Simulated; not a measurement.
Molecular dynamics of WH3OF5 (part 1 of 4)

WH3OF5, computed with RKS B3LYP/def2-SVP.

It belongs to a series of runs on one base structure; here: dynamics from the highest image of the converged band. Figures and captions count atoms from 1; the log counts them from 0 in places.

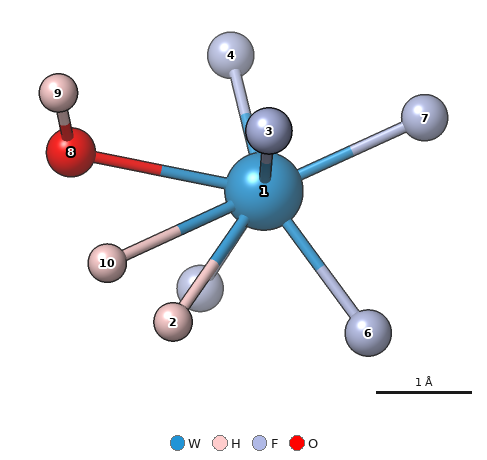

Figure 1. The input geometry (ball-and-stick view, seen at a tilt; atoms are numbered from 1 in the order of the input). Sticks mark near contacts.

### Input
```yaml
crystal:
  periodic: [false, false, false]
  atoms:
    - { symbol: W, position_ang: [0.170764, 0.166683, -0.058288] }
    - { symbol: H, position_ang: [0.480818, -0.556253, 1.71613] }
    - { symbol: F, position_ang: [2.000549, -0.209254, -0.083443] }
    - { symbol: F, position_ang: [-0.119006, 1.810203, -0.890708] }
    - { symbol: F, position_ang: [-1.456228, 0.515181, 0.760293] }
    - { symbol: F, position_ang: [-0.421036, -1.608671, 0.037539] }
    - { symbol: F, position_ang: [0.229457, -0.325222, -1.855909] }
    - { symbol: O, position_ang: [0.903535, 1.543906, 1.353016] }
    - { symbol: H, position_ang: [1.853107, 1.718924, 1.246357] }
    - { symbol: H, position_ang: [0.764542, 0.320704, 1.863412] }
basis:
  gaussian: { orbitals: def2-SVP }
hamiltonian:
  xc: b3lyp
md:
  timestep: 0.5
  n_steps: 200
  ensemble: nve
  temperature: 300.0
  initial_velocities: maxwell_boltzmann
  seed: 11739
```

Run on 4 threads of Arm Neoverse V2, 24 GiB of memory available, shared host.

Command:
```bash
dft run input.yaml --threads 4 --pin off --max-ram 5120MiB --backend cpu --events-out ev --progress --plain --runs-dir out
```

### Log
```
Engine: dft, aarch64-unknown-linux-gnu
Functional definition: B3LYP
  parameter a0 = 0.2
  parameter ax = 0.72
  parameter ac = 0.81
  exchange = (1 - a0 - ax)*slater_x + ax*b88_x + a0*exact_x
  correlation = (1 - ac)*vwn_rpa_c + ac*lyp_c
1361 factors; integrals over basis functions are off by at most 4.2e-4 eV
mean field evaluation 1: about -17482.0839 eV, gradient 9.7e1 eV
mean field evaluation 2: about -17261.7277 eV, gradient 3.1e2 eV
mean field evaluation 4: about -17497.9901 eV, gradient 2.5e1 eV
mean field evaluation 8: about -17498.9995 eV, gradient 1.9e-1 eV
mean field evaluation 16: about -17499.0918 eV, gradient 5.6e-4 eV
mean field -17499.09180725 eV, -643.0797626061 hartree, gradient 2.2e-5 eV, S^2 0.000000; 0 other end points of the search recorded, 0 dependent functions left out
the calculation of the forces begins
reference -17499.09213141 eV, -643.0797745186 hartree; 35, 35 occupied and 96, 96 virtual orbitals, 1361 factors
md step     0: t =     0.00 fs  T =   300.0 K  F+E_penalty+E_count = -17499.09180725 eV  E_kin = 0.310224 eV  conserved = -17498.78158326 eV  (32 SCF iters)
these checks for a lower state are left out or cut short: starts, cluster_reference, orbital_swaps, neighbouring_geometries, increment
1361 factors; integrals over basis functions are off by at most 4.0e-4 eV
mean field -17499.08963868 eV, -643.0796829126 hartree, gradient 2.1e-5 eV, S^2 0.000000; 0 other end points of the search recorded, 0 dependent functions left out
the calculation of the forces begins
reference -17499.08996282 eV, -643.0796948244 hartree; 35, 35 occupied and 96, 96 virtual orbitals, 1361 factors
md step     1: t =     0.50 fs  T =   297.9 K  F+E_penalty+E_count = -17499.08963868 eV  E_kin = 0.308053 eV  conserved = -17498.78158605 eV  (35 SCF iters)
[... from here on the SCF iterations and repeated set-up lines of each step are left out, up to the last step ...]
md step     2: t =     1.00 fs  T =   291.7 K  F+E_penalty+E_count = -17499.08322516 eV  E_kin = 0.301665 eV  conserved = -17498.78155976 eV  (35 SCF iters)
md step     3: t =     1.50 fs  T =   281.9 K  F+E_penalty+E_count = -17499.07305607 eV  E_kin = 0.291546 eV  conserved = -17498.78150958 eV  (35 SCF iters)
md step     4: t =     2.00 fs  T =   269.4 K  F+E_penalty+E_count = -17499.05999466 eV  E_kin = 0.278550 eV  conserved = -17498.78144475 eV  (35 SCF iters)
md step     5: t =     2.50 fs  T =   255.1 K  F+E_penalty+E_count = -17499.04513350 eV  E_kin = 0.263758 eV  conserved = -17498.78137530 eV  (35 SCF iters)
md step     6: t =     3.00 fs  T =   240.1 K  F+E_penalty+E_count = -17499.02963311 eV  E_kin = 0.248323 eV  conserved = -17498.78130966 eV  (35 SCF iters)
md step     7: t =     3.50 fs  T =   225.6 K  F+E_penalty+E_count = -17499.01458519 eV  E_kin = 0.233330 eV  conserved = -17498.78125472 eV  (35 SCF iters)
md step     8: t =     4.00 fs  T =   212.5 K  F+E_penalty+E_count = -17499.00092178 eV  E_kin = 0.219712 eV  conserved = -17498.78120982 eV  (35 SCF iters)
md step     9: t =     4.50 fs  T =   201.4 K  F+E_penalty+E_count = -17498.98939871 eV  E_kin = 0.208226 eV  conserved = -17498.78117284 eV  (35 SCF iters)
md step    10: t =     5.00 fs  T =   192.9 K  F+E_penalty+E_count = -17498.98062421 eV  E_kin = 0.199484 eV  conserved = -17498.78114009 eV  (35 SCF iters)
md step    11: t =     5.50 fs  T =   187.6 K  F+E_penalty+E_count = -17498.97511592 eV  E_kin = 0.194008 eV  conserved = -17498.78110779 eV  (35 SCF iters)
md step    12: t =     6.00 fs  T =   185.9 K  F+E_penalty+E_count = -17498.97336010 eV  E_kin = 0.192287 eV  conserved = -17498.78107329 eV  (35 SCF iters)
md step    13: t =     6.50 fs  T =   188.4 K  F+E_penalty+E_count = -17498.97585626 eV  E_kin = 0.194820 eV  conserved = -17498.78103609 eV  (35 SCF iters)
md step    14: t =     7.00 fs  T =   195.5 K  F+E_penalty+E_count = -17498.98313657 eV  E_kin = 0.202138 eV  conserved = -17498.78099815 eV  (35 SCF iters)
md step    15: t =     7.50 fs  T =   207.7 K  F+E_penalty+E_count = -17498.99575215 eV  E_kin = 0.214788 eV  conserved = -17498.78096415 eV  (35 SCF iters)
md step    16: t =     8.00 fs  T =   225.6 K  F+E_penalty+E_count = -17499.01421592 eV  E_kin = 0.233272 eV  conserved = -17498.78094359 eV  (35 SCF iters)
md step    17: t =     8.50 fs  T =   249.4 K  F+E_penalty+E_count = -17499.03888098 eV  E_kin = 0.257930 eV  conserved = -17498.78095084 eV  (35 SCF iters)
md step    18: t =     9.00 fs  T =   279.2 K  F+E_penalty+E_count = -17499.06974556 eV  E_kin = 0.288741 eV  conserved = -17498.78100486 eV  (32 SCF iters)
md step    19: t =     9.50 fs  T =   314.4 K  F+E_penalty+E_count = -17499.10619775 eV  E_kin = 0.325075 eV  conserved = -17498.78112227 eV  (35 SCF iters)
md step    20: t =    10.00 fs  T =   353.4 K  F+E_penalty+E_count = -17499.14678825 eV  E_kin = 0.365483 eV  conserved = -17498.78130560 eV  (35 SCF iters)
md step    21: t =    10.50 fs  T =   394.2 K  F+E_penalty+E_count = -17499.18920949 eV  E_kin = 0.407685 eV  conserved = -17498.78152462 eV  (35 SCF iters)
md step    22: t =    11.00 fs  T =   434.2 K  F+E_penalty+E_count = -17499.23073128 eV  E_kin = 0.449025 eV  conserved = -17498.78170603 eV  (33 SCF iters)
md step    23: t =    11.50 fs  T =   471.4 K  F+E_penalty+E_count = -17499.26920751 eV  E_kin = 0.487448 eV  conserved = -17498.78175904 eV  (33 SCF iters)
md step    24: t =    12.00 fs  T =   505.4 K  F+E_penalty+E_count = -17499.30426678 eV  E_kin = 0.522616 eV  conserved = -17498.78165033 eV  (34 SCF iters)
md step    25: t =    12.50 fs  T =   537.8 K  F+E_penalty+E_count = -17499.33764856 eV  E_kin = 0.556166 eV  conserved = -17498.78148245 eV  (34 SCF iters)
md step    26: t =    13.00 fs  T =   570.8 K  F+E_penalty+E_count = -17499.37171140 eV  E_kin = 0.590253 eV  conserved = -17498.78145861 eV  (34 SCF iters)
md step    27: t =    13.50 fs  T =   604.4 K  F+E_penalty+E_count = -17499.40670494 eV  E_kin = 0.625003 eV  conserved = -17498.78170202 eV  (33 SCF iters)
md step    28: t =    14.00 fs  T =   635.5 K  F+E_penalty+E_count = -17499.43924163 eV  E_kin = 0.657131 eV  conserved = -17498.78211038 eV  (35 SCF iters)
md step    29: t =    14.50 fs  T =   659.0 K  F+E_penalty+E_count = -17499.46384524 eV  E_kin = 0.681413 eV  conserved = -17498.78243219 eV  (35 SCF iters)
md step    30: t =    15.00 fs  T =   671.2 K  F+E_penalty+E_count = -17499.47651103 eV  E_kin = 0.694035 eV  conserved = -17498.78247645 eV  (35 SCF iters)
md step    31: t =    15.50 fs  T =   672.3 K  F+E_penalty+E_count = -17499.47740563 eV  E_kin = 0.695173 eV  conserved = -17498.78223217 eV  (35 SCF iters)
md step    32: t =    16.00 fs  T =   666.5 K  F+E_penalty+E_count = -17499.47100692 eV  E_kin = 0.689181 eV  conserved = -17498.78182627 eV  (35 SCF iters)
md step    33: t =    16.50 fs  T =   660.3 K  F+E_penalty+E_count = -17499.46422220 eV  E_kin = 0.682809 eV  conserved = -17498.78141337 eV  (35 SCF iters)
md step    34: t =    17.00 fs  T =   660.4 K  F+E_penalty+E_count = -17499.46400355 eV  E_kin = 0.682893 eV  conserved = -17498.78111014 eV  (35 SCF iters)
md step    35: t =    17.50 fs  T =   671.6 K  F+E_penalty+E_count = -17499.47546776 eV  E_kin = 0.694483 eV  conserved = -17498.78098465 eV  (33 SCF iters)
md step    36: t =    18.00 fs  T =   696.0 K  F+E_penalty+E_count = -17499.50076779 eV  E_kin = 0.719703 eV  conserved = -17498.78106452 eV  (34 SCF iters)
md step    37: t =    18.50 fs  T =   732.3 K  F+E_penalty+E_count = -17499.53862664 eV  E_kin = 0.757282 eV  conserved = -17498.78134485 eV  (34 SCF iters)
md step    38: t =    19.00 fs  T =   776.2 K  F+E_penalty+E_count = -17499.58443291 eV  E_kin = 0.802647 eV  conserved = -17498.78178558 eV  (33 SCF iters)
md step    39: t =    19.50 fs  T =   820.7 K  F+E_penalty+E_count = -17499.63095910 eV  E_kin = 0.848667 eV  conserved = -17498.78229220 eV  (35 SCF iters)
md step    40: t =    20.00 fs  T =   858.0 K  F+E_penalty+E_count = -17499.66995819 eV  E_kin = 0.887258 eV  conserved = -17498.78269995 eV  (35 SCF iters)
md step    41: t =    20.50 fs  T =   881.9 K  F+E_penalty+E_count = -17499.69479840 eV  E_kin = 0.911993 eV  conserved = -17498.78280511 eV  (35 SCF iters)
md step    42: t =    21.00 fs  T =   890.7 K  F+E_penalty+E_count = -17499.70355369 eV  E_kin = 0.921068 eV  conserved = -17498.78248612 eV  (35 SCF iters)
md step    43: t =    21.50 fs  T =   888.5 K  F+E_penalty+E_count = -17499.70067318 eV  E_kin = 0.918796 eV  conserved = -17498.78187677 eV  (35 SCF iters)
md step    44: t =    22.00 fs  T =   883.3 K  F+E_penalty+E_count = -17499.69483505 eV  E_kin = 0.913450 eV  conserved = -17498.78138505 eV  (34 SCF iters)
md step    45: t =    22.50 fs  T =   881.5 K  F+E_penalty+E_count = -17499.69296934 eV  E_kin = 0.911576 eV  conserved = -17498.78139375 eV  (34 SCF iters)
md step    46: t =    23.00 fs  T =   882.8 K  F+E_penalty+E_count = -17499.69481297 eV  E_kin = 0.912932 eV  conserved = -17498.78188143 eV  (34 SCF iters)
md step    47: t =    23.50 fs  T =   880.7 K  F+E_penalty+E_count = -17499.69320132 eV  E_kin = 0.910762 eV  conserved = -17498.78243970 eV  (36 SCF iters)
md step    48: t =    24.00 fs  T =   867.6 K  F+E_penalty+E_count = -17499.67987796 eV  E_kin = 0.897213 eV  conserved = -17498.78266522 eV  (36 SCF iters)
md step    49: t =    24.50 fs  T =   840.3 K  F+E_penalty+E_count = -17499.65142604 eV  E_kin = 0.868979 eV  conserved = -17498.78244726 eV  (36 SCF iters)
md step    50: t =    25.00 fs  T =   801.8 K  F+E_penalty+E_count = -17499.61110626 eV  E_kin = 0.829175 eV  conserved = -17498.78193128 eV  (36 SCF iters)
md step    51: t =    25.50 fs  T =   759.6 K  F+E_penalty+E_count = -17499.56683410 eV  E_kin = 0.785492 eV  conserved = -17498.78134252 eV  (36 SCF iters)
md step    52: t =    26.00 fs  T =   722.3 K  F+E_penalty+E_count = -17499.52776208 eV  E_kin = 0.746897 eV  conserved = -17498.78086500 eV  (36 SCF iters)
md step    53: t =    26.50 fs  T =   697.0 K  F+E_penalty+E_count = -17499.50134647 eV  E_kin = 0.720737 eV  conserved = -17498.78060980 eV  (35 SCF iters)
md step    54: t =    27.00 fs  T =   687.5 K  F+E_penalty+E_count = -17499.49150714 eV  E_kin = 0.710882 eV  conserved = -17498.78062547 eV  (35 SCF iters)
md step    55: t =    27.50 fs  T =   693.3 K  F+E_penalty+E_count = -17499.49782757 eV  E_kin = 0.716924 eV  conserved = -17498.78090394 eV  (35 SCF iters)
md step    56: t =    28.00 fs  T =   710.2 K  F+E_penalty+E_count = -17499.51573935 eV  E_kin = 0.734372 eV  conserved = -17498.78136752 eV  (35 SCF iters)
md step    57: t =    28.50 fs  T =   731.1 K  F+E_penalty+E_count = -17499.53787805 eV  E_kin = 0.756032 eV  conserved = -17498.78184629 eV  (34 SCF iters)
md step    58: t =    29.00 fs  T =   749.2 K  F+E_penalty+E_count = -17499.55685430 eV  E_kin = 0.774760 eV  conserved = -17498.78209464 eV  (35 SCF iters)
md step    59: t =    29.50 fs  T =   761.2 K  F+E_penalty+E_count = -17499.56904278 eV  E_kin = 0.787136 eV  conserved = -17498.78190720 eV  (35 SCF iters)
md step    60: t =    30.00 fs  T =   769.9 K  F+E_penalty+E_count = -17499.57749978 eV  E_kin = 0.796165 eV  conserved = -17498.78133471 eV  (35 SCF iters)
md step    61: t =    30.50 fs  T =   783.4 K  F+E_penalty+E_count = -17499.59091254 eV  E_kin = 0.810119 eV  conserved = -17498.78079321 eV  (35 SCF iters)
md step    62: t =    31.00 fs  T =   809.0 K  F+E_penalty+E_count = -17499.61733470 eV  E_kin = 0.836544 eV  conserved = -17498.78079059 eV  (35 SCF iters)
md step    63: t =    31.50 fs  T =   846.6 K  F+E_penalty+E_count = -17499.65685498 eV  E_kin = 0.875430 eV  conserved = -17498.78142490 eV  (35 SCF iters)
md step    64: t =    32.00 fs  T =   887.7 K  F+E_penalty+E_count = -17499.70018431 eV  E_kin = 0.917915 eV  conserved = -17498.78226897 eV  (35 SCF iters)
md step    65: t =    32.50 fs  T =   920.6 K  F+E_penalty+E_count = -17499.73474720 eV  E_kin = 0.951946 eV  conserved = -17498.78280155 eV  (35 SCF iters)
md step    66: t =    33.00 fs  T =   937.6 K  F+E_penalty+E_count = -17499.75236510 eV  E_kin = 0.969546 eV  conserved = -17498.78281910 eV  (35 SCF iters)
md step    67: t =    33.50 fs  T =   938.1 K  F+E_penalty+E_count = -17499.75256476 eV  E_kin = 0.970117 eV  conserved = -17498.78244796 eV  (35 SCF iters)
md step    68: t =    34.00 fs  T =   927.4 K  F+E_penalty+E_count = -17499.74097306 eV  E_kin = 0.959041 eV  conserved = -17498.78193211 eV  (36 SCF iters)
md step    69: t =    34.50 fs  T =   913.1 K  F+E_penalty+E_count = -17499.72567974 eV  E_kin = 0.944206 eV  conserved = -17498.78147416 eV  (36 SCF iters)
md step    70: t =    35.00 fs  T =   902.1 K  F+E_penalty+E_count = -17499.71402355 eV  E_kin = 0.932834 eV  conserved = -17498.78118961 eV  (36 SCF iters)
md step    71: t =    35.50 fs  T =   898.9 K  F+E_penalty+E_count = -17499.71064559 eV  E_kin = 0.929522 eV  conserved = -17498.78112399 eV  (36 SCF iters)
md step    72: t =    36.00 fs  T =   904.6 K  F+E_penalty+E_count = -17499.71668311 eV  E_kin = 0.935411 eV  conserved = -17498.78127236 eV  (36 SCF iters)
md step    73: t =    36.50 fs  T =   917.0 K  F+E_penalty+E_count = -17499.72984413 eV  E_kin = 0.948263 eV  conserved = -17498.78158127 eV  (35 SCF iters)
md step    74: t =    37.00 fs  T =   931.6 K  F+E_penalty+E_count = -17499.74532547 eV  E_kin = 0.963390 eV  conserved = -17498.78193567 eV  (35 SCF iters)
md step    75: t =    37.50 fs  T =   943.4 K  F+E_penalty+E_count = -17499.75771097 eV  E_kin = 0.975553 eV  conserved = -17498.78215778 eV  (35 SCF iters)
md step    76: t =    38.00 fs  T =   949.3 K  F+E_penalty+E_count = -17499.76374924 eV  E_kin = 0.981684 eV  conserved = -17498.78206514 eV  (35 SCF iters)
md step    77: t =    38.50 fs  T =   951.0 K  F+E_penalty+E_count = -17499.76501085 eV  E_kin = 0.983396 eV  conserved = -17498.78161526 eV  (33 SCF iters)
md step    78: t =    39.00 fs  T =   954.7 K  F+E_penalty+E_count = -17499.76826937 eV  E_kin = 0.987220 eV  conserved = -17498.78104962 eV  (35 SCF iters)
md step    79: t =    39.50 fs  T =   967.9 K  F+E_penalty+E_count = -17499.78173036 eV  E_kin = 1.000914 eV  conserved = -17498.78081615 eV  (35 SCF iters)
md step    80: t =    40.00 fs  T =   993.5 K  F+E_penalty+E_count = -17499.80853803 eV  E_kin = 1.027344 eV  conserved = -17498.78119361 eV  (34 SCF iters)
md step    81: t =    40.50 fs  T =  1026.0 K  F+E_penalty+E_count = -17499.84292116 eV  E_kin = 1.060932 eV  conserved = -17498.78198908 eV  (35 SCF iters)
md step    82: t =    41.00 fs  T =  1054.4 K  F+E_penalty+E_count = -17499.87306988 eV  E_kin = 1.090366 eV  conserved = -17498.78270432 eV  (35 SCF iters)
md step    83: t =    41.50 fs  T =  1069.0 K  F+E_penalty+E_count = -17499.88837324 eV  E_kin = 1.105404 eV  conserved = -17498.78296878 eV  (35 SCF iters)
md step    84: t =    42.00 fs  T =  1065.9 K  F+E_penalty+E_count = -17499.88495528 eV  E_kin = 1.102208 eV  conserved = -17498.78274778 eV  (35 SCF iters)
md step    85: t =    42.50 fs  T =  1048.4 K  F+E_penalty+E_count = -17499.86636428 eV  E_kin = 1.084128 eV  conserved = -17498.78223656 eV  (34 SCF iters)
md step    86: t =    43.00 fs  T =  1024.2 K  F+E_penalty+E_count = -17499.84073265 eV  E_kin = 1.059062 eV  conserved = -17498.78167063 eV  (35 SCF iters)
md step    87: t =    43.50 fs  T =  1001.8 K  F+E_penalty+E_count = -17499.81713948 eV  E_kin = 1.035918 eV  conserved = -17498.78122103 eV  (35 SCF iters)
md step    88: t =    44.00 fs  T =   988.2 K  F+E_penalty+E_count = -17499.80283234 eV  E_kin = 1.021852 eV  conserved = -17498.78098049 eV  (35 SCF iters)
md step    89: t =    44.50 fs  T =   987.0 K  F+E_penalty+E_count = -17499.80164366 eV  E_kin = 1.020659 eV  conserved = -17498.78098513 eV  (35 SCF iters)
md step    90: t =    45.00 fs  T =   998.1 K  F+E_penalty+E_count = -17499.81335221 eV  E_kin = 1.032123 eV  conserved = -17498.78122919 eV  (35 SCF iters)
md step    91: t =    45.50 fs  T =  1017.4 K  F+E_penalty+E_count = -17499.83378173 eV  E_kin = 1.052121 eV  conserved = -17498.78166036 eV  (35 SCF iters)
md step    92: t =    46.00 fs  T =  1038.2 K  F+E_penalty+E_count = -17499.85571705 eV  E_kin = 1.073561 eV  conserved = -17498.78215580 eV  (35 SCF iters)
md step    93: t =    46.50 fs  T =  1052.6 K  F+E_penalty+E_count = -17499.87095151 eV  E_kin = 1.088443 eV  conserved = -17498.78250878 eV  (35 SCF iters)
md step    94: t =    47.00 fs  T =  1055.1 K  F+E_penalty+E_count = -17499.87355770 eV  E_kin = 1.091074 eV  conserved = -17498.78248342 eV  (35 SCF iters)
md step    95: t =    47.50 fs  T =  1045.8 K  F+E_penalty+E_count = -17499.86341999 eV  E_kin = 1.081435 eV  conserved = -17498.78198462 eV  (33 SCF iters)
md step    96: t =    48.00 fs  T =  1031.1 K  F+E_penalty+E_count = -17499.84749207 eV  E_kin = 1.066241 eV  conserved = -17498.78125114 eV  (35 SCF iters)
md step    97: t =    48.50 fs  T =  1020.6 K  F+E_penalty+E_count = -17499.83616379 eV  E_kin = 1.055364 eV  conserved = -17498.78079996 eV  (35 SCF iters)
md step    98: t =    49.00 fs  T =  1020.1 K  F+E_penalty+E_count = -17499.83581224 eV  E_kin = 1.054814 eV  conserved = -17498.78099807 eV  (35 SCF iters)
md step    99: t =    49.50 fs  T =  1026.9 K  F+E_penalty+E_count = -17499.84359643 eV  E_kin = 1.061911 eV  conserved = -17498.78168574 eV  (35 SCF iters)
md step   100: t =    50.00 fs  T =  1032.1 K  F+E_penalty+E_count = -17499.84962539 eV  E_kin = 1.067274 eV  conserved = -17498.78235164 eV  (35 SCF iters)
md step   101: t =    50.50 fs  T =  1026.6 K  F+E_penalty+E_count = -17499.84420141 eV  E_kin = 1.061588 eV  conserved = -17498.78261331 eV  (35 SCF iters)
md step   102: t =    51.00 fs  T =  1006.7 K  F+E_penalty+E_count = -17499.82349294 eV  E_kin = 1.041054 eV  conserved = -17498.78243882 eV  (35 SCF iters)
md step   103: t =    51.50 fs  T =   975.0 K  F+E_penalty+E_count = -17499.79025921 eV  E_kin = 1.008240 eV  conserved = -17498.78201882 eV  (34 SCF iters)
md step   104: t =    52.00 fs  T =   937.6 K  F+E_penalty+E_count = -17499.75114909 eV  E_kin = 0.969581 eV  conserved = -17498.78156851 eV  (34 SCF iters)
md step   105: t =    52.50 fs  T =   901.5 K  F+E_penalty+E_count = -17499.71341015 eV  E_kin = 0.932178 eV  conserved = -17498.78123173 eV  (34 SCF iters)
md step   106: t =    53.00 fs  T =   871.8 K  F+E_penalty+E_count = -17499.68254906 eV  E_kin = 0.901471 eV  conserved = -17498.78107836 eV  (34 SCF iters)
md step   107: t =    53.50 fs  T =   851.0 K  F+E_penalty+E_count = -17499.66112433 eV  E_kin = 0.879994 eV  conserved = -17498.78113004 eV  (34 SCF iters)
```

Run time: the B3LYP/def2-SVP dynamics run behind this (10 atoms in its input) needed 8.8 min of wall time on 4 threads of Arm Neoverse V2. The machine was shared, so the time is rough. The program was a development build.
